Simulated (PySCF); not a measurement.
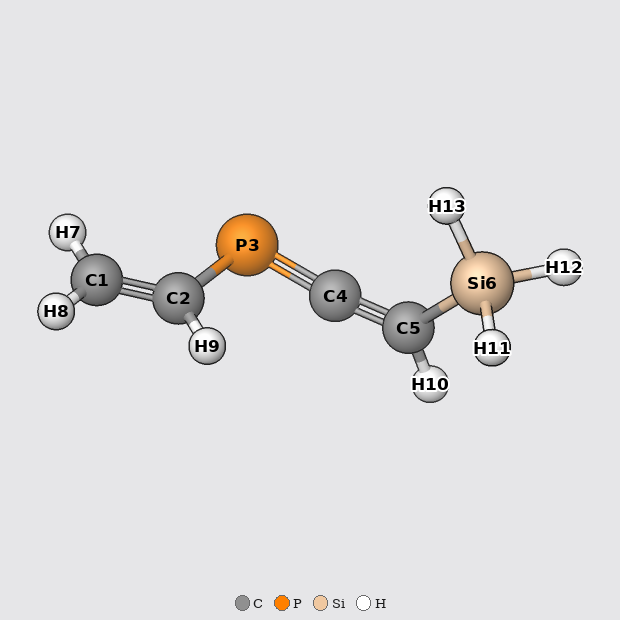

The geometry was computed by an optimisation with GFN2-xTB. No frequency run is at hand to confirm it as a minimum. Properties computed with B3LYP/pcJ-1 indirect spin-spin coupling, non-relativistic, gas phase (PySCF 2.14.0). Isotopes: 13C, 1H, 31P, 29Si.

Give the spin–spin coupling constants of these pairs, with the number of bonds between them: C5/Si6, Si6/H11, P3/H10, P3/Si6.

```csv
pair,bonds apart,J (Hz)
"C5, Si6",1,−60.4
"Si6, H11",1,−216.3
"P3, H10",3,29.9
"P3, Si6",3,−22.7
```

The geometry is semi-empirical. Around P, Si such bond lengths and angles can be off by a tenth of an ångström or more and by several degrees, and values that hang on the shape move with them.

Cost: the B3LYP/pcJ-1 indirect spin-spin coupling run behind this (13 atoms in its input) needed 52 s of wall time on one thread of Arm Neoverse V1, with a peak memory of 0.96 GiB. The host was shared with other jobs.
